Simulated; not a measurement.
# Calculations on BNH5F

Part 1: Relaxation

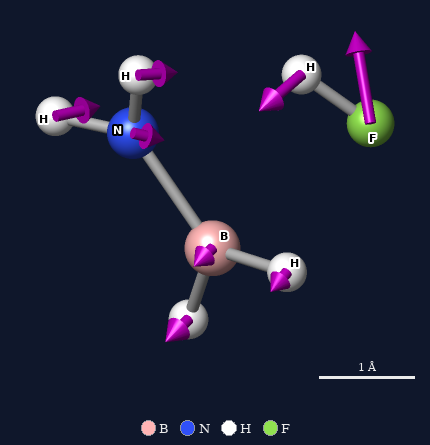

A relaxation of BNH₅F. The starting structure is drawn; purple arrows show the displacements, magnified 3 times. The two geometries are superimposed by the best rigid fit.

A ball-and-stick model, seen at a tilt.

The run was meant to prepare an end point of a later path (reaction) calculation, from a guessed geometry; whether the relaxed structure still is that end point isn't judged here.

Theory: RKS BLYP-D4/def2-SVP. Set-up: no spin polarisation; force threshold 0.03 eV/Å; at most 50 steps.

Which element moves most?

Fluorine: up to 0.33 Å, against 0.24 Å for hydrogen.

What did the optimiser do to the structure, and how much energy did it gain?

The F atom moves most after the best rigid fit: 0.33 Å. By element the largest moves are F 0.33 Å, H 0.24 Å, N 0.13 Å, B 0.11 Å. Near-neighbour distances that change, for instance: B–N 1.482 → 1.415 Å, F–H 0.935 → 0.950 Å. The energy falls by 0.168 eV in 6 geometry steps. Largest force component: 2.1 eV/Å at the start, 0.014 eV/Å at the end. The run took 14 s on 1 thread of Arm Neoverse V1 (shared host), peak memory 0.12 GiB.

Limits of the set-up: the start holds two separate molecules, 2.3 Å apart at their closest, whose relative position is a soft coordinate.

Part 2: Relaxation

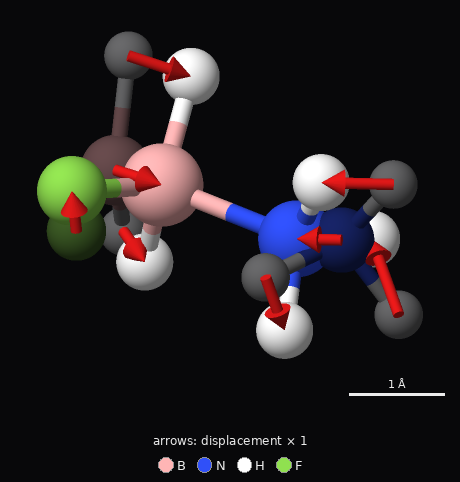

This is a relaxation of BNH5F. The starting structure is drawn faded, the final one solid; red arrows show the displacements, at their true length. The two geometries are superimposed by the best rigid fit.

Style: ball-and-stick. Shown at a tilt.

The run was meant to prepare an end point of a later path (reaction) calculation, from a guessed geometry; whether the relaxed structure still is that end point isn't judged here.

Level of theory: RKS BLYP-D4/def2-SVP. (no spin polarisation; force threshold 0.03 eV/Å; at most 50 steps)

> Atoms of which element are displaced furthest, and by how much?

Hydrogen: up to 0.98 Å, against 0.59 Å for boron.

> Describe the change and its energy.

The energy falls by 0.745 eV in 12 accepted moves (14 points after the start). Largest force component: 0.57 eV/Å at the start, 0.024 eV/Å at the end. The line search rejected the trial steps at points 4, 8 of the run, counted from 0. The atom that moves furthest after the best rigid fit is an H atom (0.98 Å). Largest moves by element: H 0.98 Å, B 0.59 Å, N 0.48 Å, F 0.48 Å. Among the contacts that change: B–N 2.736 → 1.698 Å, B–F 1.336 → 1.400 Å, B–H 1.215 → 1.235 Å, H–N 1.043 → 1.032 Å. New bonds form, among them: B–N (2.74 → 1.70 Å). Among the angles between lasting bonds that change: H–B–H 124.4° → 115.9°, H–B–F 117.7° → 114.7°, H–B–F 117.4° → 114.7°.

Part 3: Path

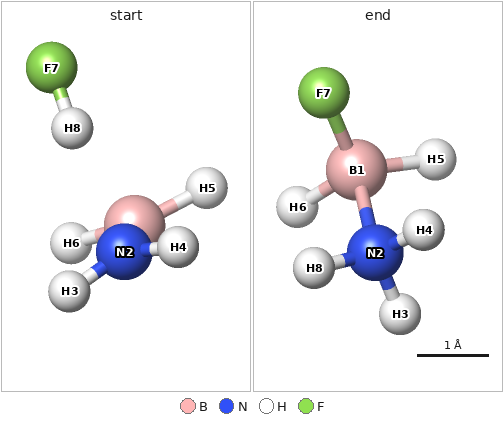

The two relaxed end points of a path for BNH5F. A ball-and-stick model, seen from a free direction.

Method: RKS BLYP-D4/def2-SVP.

Settings: 5 movable images; climbing image; force threshold 0.05 eV/Å; iteration limit 60.

Start:
```xyz
8

B     0.0350   -0.2648    0.2342
N     0.0214   -0.1741    1.6465
H    -0.8148   -0.3648    2.2051
H     0.8775   -0.1421    2.2066
H     1.0959   -0.1699   -0.3372
H    -1.0130   -0.4474   -0.3397
F    -0.3256    2.4812    0.7435
H    -0.2219    1.6803    1.2447
```

End:
```xyz
8

B     0.0215    0.3978    0.0764
N    -0.1135    0.2137    1.7593
H    -0.3469   -0.7592    2.0094
H     0.7710    0.4614    2.2305
H     0.9343   -0.3817   -0.2119
H    -1.1024    0.0852   -0.3279
F     0.3410    1.7531   -0.0722
H    -0.8504    0.8281    2.1402
```

**Predict the minimum-energy path and its barrier.**

The energy climbs by 7.7 kcal/mol to image 2 and then falls by 28.7 kcal/mol, so the end point sits at −21.0 kcal/mol. Breaking: F7–H8 (0.95 → 1.08 at the top → 2.68 Å). Forming: B1–F7 (2.82 → 1.82 at the top → 1.40 Å), N2–H8 (1.91 → 1.44 at the top → 1.03 Å). The band converged in 15 iterations. The largest component of the band force went from 5 to 0.032 eV/Å. The climbing image converged on the top of the path. Its vibrational analysis gives one imaginary mode (584i cm⁻¹), as a transition state must have.

Energies of the converged images:

```json
{"image": "0", "path (Å)": "0.00", "E (kcal/mol)": "0.0"}
{"image": "1", "path (Å)": "0.47", "E (kcal/mol)": "2.2"}
{"image": "2", "path (Å)": "0.94", "E (kcal/mol)": "7.7"}
{"image": "3", "path (Å)": "1.50", "E (kcal/mol)": "-12.6"}
{"image": "4", "path (Å)": "2.06", "E (kcal/mol)": "-19.8"}
{"image": "5", "path (Å)": "2.63", "E (kcal/mol)": "-20.5"}
{"image": "6", "path (Å)": "3.19", "E (kcal/mol)": "-21.0"}
```

The geometry at the top of the path:

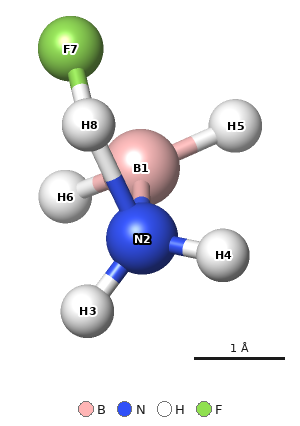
